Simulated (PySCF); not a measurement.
**EPR calculation of Si3H3O2F3**

System: Si3H3O2F3, multiplicity 3, SMILES F[Si](F)(F)O[Si]O[SiH3].
Method: UKS BHandHLYP, IGLO-III on F O Si, pcH-1 on H, non-relativistic, mean-field spin-orbit, GIAO (PySCF 2.14.0).

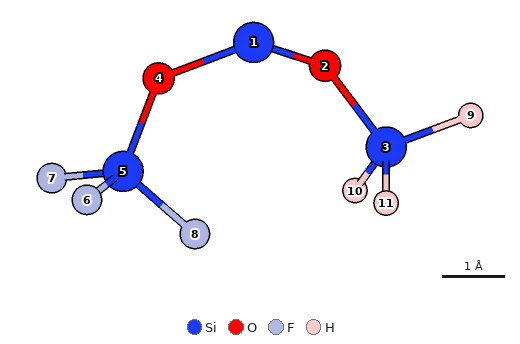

**Figure 1.** The structure (ball-and-stick view, seen at a tilt; atoms are numbered from 1 in the order of the input). Bond lengths as drawn: F–Si 1.59 to 1.60 Å, H–Si 1.49 Å and O–Si 1.62 to 1.69 Å.

## Input file
```
{"job": {"kind": "epr", "xc": "BHandHLYP"}, "charge": 0, "multiplicity": 3}
Si     1.867041     0.349902    -0.167840
O      1.076018    -0.508804    -1.339664
Si    -0.039728    -1.767793    -1.364563
O      0.988494     1.638129     0.483948
Si    -0.345141     1.657046     1.402937
F      0.001689     1.633657     2.957182
F     -1.199985     2.965722     1.106720
F     -1.251570     0.377864     1.081304
H      0.410971    -2.755278    -2.383517
H     -1.366785    -1.212033    -1.747832
H     -0.108391    -2.407001    -0.018312
```

The first line tells a small driver script what to run in PySCF; the rest is the geometry in Å.

Machine: 1 CPU thread, shared host.

Launch command:
```bash
OMP_NUM_THREADS=1 python <driver script> task.json out
```

## Log
```
UKS, coarse grid
  cycle   1  E = -1320.33111350  |g| = 8.67e-01
  cycle   2  E = -1320.23350359  |g| = 1.05e+00
  cycle   3  E = -1320.58292689  |g| = 9.66e-02
  cycle   4  E = -1320.58591889  |g| = 5.09e-02
  cycle   5  E = -1320.58692591  |g| = 9.78e-03
  cycle   6  E = -1320.58700113  |g| = 4.32e-03
  cycle   7  E = -1320.58701751  |g| = 2.43e-03
  cycle   8  E = -1320.58702284  |g| = 7.05e-04
UKS, final grid
  cycle   1  E = -1320.58690958  |g| = 5.17e-04
  cycle   2  E = -1320.58690979  |g| = 5.63e-04
  cycle   3  E = -1320.58690991  |g| = 1.41e-04
  cycle   4  E = -1320.58690997  |g| = 6.43e-05
  cycle   5  E = -1320.58690998  |g| = 1.74e-05
E = -1320.58690998 Eh   <S^2> = 2.0030 (exact 2.0000)
g shifts (ppm)      1          2          3
  rmc          -186       -186       -186
  gc             49         24         48
  oz_so       -2938      -1876       -429
  total       -3075      -2038       -567
hyperfine (MHz)  atom isotope    a_iso     a_fc   dipolar eigenvalues
    0  29Si    -966.38    -967.95    -85.31      8.44     76.87
    1   17O     -50.37     -50.36    -14.79      1.31     13.48
    2  29Si     -17.17     -17.20     -2.75      0.88      1.87
    3   17O     -59.38     -59.36    -12.84      1.06     11.77
    4  29Si     -18.28     -18.30     -2.60      1.12      1.48
    5   19F      -0.98      -0.99     -1.48     -0.12      1.60
    6   19F       6.00       6.00     -3.87     -3.61      7.48
    7   19F       1.78       1.77     -2.62     -0.16      2.79
    8    1H      -0.00       0.00     -1.12     -1.07      2.20
    9    1H       3.84       3.84     -1.10     -1.00      2.11
   10    1H      -1.76      -1.76     -2.03     -1.36      3.39
zero-field splitting (cm-1)  D = -0.1944  E = -0.0165  (spin-spin -0.2658, spin-orbit 0.0714)
```

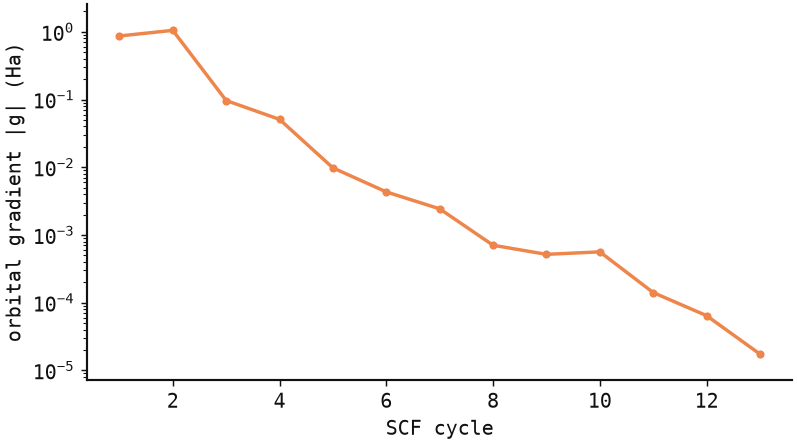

**Figure 2.** Convergence of the self-consistent field: orbital gradient |g| against the SCF cycle. All cycles printed in the log are drawn one after another.

## Results in brief

```tsv
quantity	value
outcome	converged
total energy	−1320.586910 hartree
⟨S²⟩	2.003
isotropic g	2.0004
wall time	3.4 min
peak memory	1.4 GiB
```

Hardware: one thread of Arm Neoverse V1. The machine was shared with other jobs.
